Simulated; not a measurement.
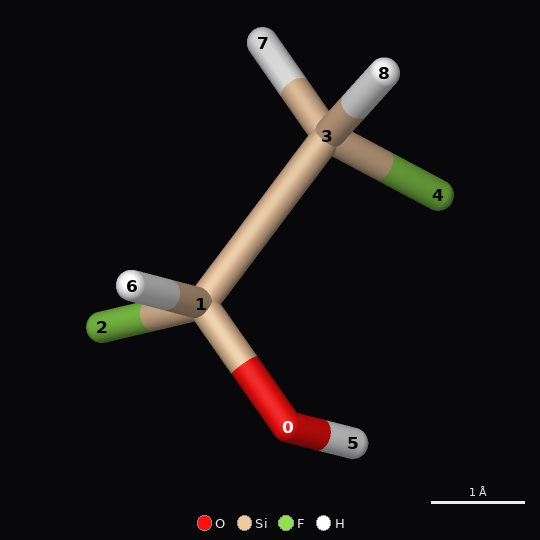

Starting geometry of the run. Atoms are numbered from 0, in the order of the input.

Input:

```yaml
crystal:
  periodic: [false, false, false]
  atoms:
    - {symbol: O, position_ang: [0.844256, 1.766691, -0.485036]}
    - {symbol: Si, position_ang: [0.969393, 0.137753, -0.453135]}
    - {symbol: F, position_ang: [0.986743, -0.459718, -1.938460]}
    - {symbol: Si, position_ang: [-0.894005, -0.772368, 0.668268]}
    - {symbol: F, position_ang: [-2.133896, 0.202580, 0.333755]}
    - {symbol: H, position_ang: [-0.014158, 2.154901, -0.665145]}
    - {symbol: H, position_ang: [2.284576, -0.163879, 0.153839]}
    - {symbol: H, position_ang: [-1.253017, -2.143889, 0.226622]}
    - {symbol: H, position_ang: [-0.701490, -0.768270, 2.142294]}
basis:
  gaussian: {orbitals: def2-SVP}
hamiltonian: {xc: {name: PBE}}
md: {timestep: 1 fs, n_steps: 30, ensemble: nvt_langevin, temperature: 500, initial_velocities: maxwell_boltzmann, friction: 0.01, seed: 463}
```

Command:

```sh
dft run in.yaml --threads 4 --pin off --events-out ev --progress --plain --max-ram 10444MiB
```

What the program printed (its end):

```
mean field -23278.31494521 eV, -855.4622956278 hartree, gradient 1.3e-5 eV, S^2 0.000000; 1 other end points of the search recorded, 0 dependent functions left out
the calculation of the forces begins
reference -23278.31497925 eV, -855.4622968787 hartree; 29, 29 occupied and 69, 69 virtual orbitals, 1063 factors
md step    30: t =    30.00 fs  T =   393.8 K  F+E_penalty+E_count = -23278.31494521 eV  E_kin = 0.458127 eV  (27 SCF iters)
Total energy: -23278.31497925 eV, -855.4622968787 hartree
Atom 0 at     0.695777     1.790412    -0.407476 Å, force    -0.674158     1.163967    -0.671797 eV/Å
Atom 1 at     0.942309     0.174266    -0.474614 Å, force     0.732188    -1.312155    -0.808560 eV/Å
Atom 2 at     1.069061    -0.488414    -1.996488 Å, force    -0.433919     0.389048     0.287872 eV/Å
Atom 3 at    -0.892805    -0.753187     0.581758 Å, force    -0.874196     0.152695     0.107114 eV/Å
Atom 4 at    -2.196457     0.219599     0.205069 Å, force     0.402561    -0.136660    -0.131259 eV/Å
Atom 5 at    -0.169813     1.994117    -0.830409 Å, force     0.236873     0.290282     0.352380 eV/Å
Atom 6 at     2.310233    -0.047051    -0.008685 Å, force     0.504656    -0.087144     0.666740 eV/Å
Atom 7 at    -1.184212    -2.107300    -0.011411 Å, force    -0.032340    -0.085116     0.366669 eV/Å
Atom 8 at    -0.818195    -0.621690     2.089074 Å, force     0.138335    -0.374917    -0.169159 eV/Å
Dipole moment:    -0.044967    -0.069926     0.180875 e Å
```

The calculation finished and met its thresholds.

The run behind this (9 atoms in its input) took 22 s on 4 threads of Arm Neoverse V2. The host was shared, and the program was a development build.
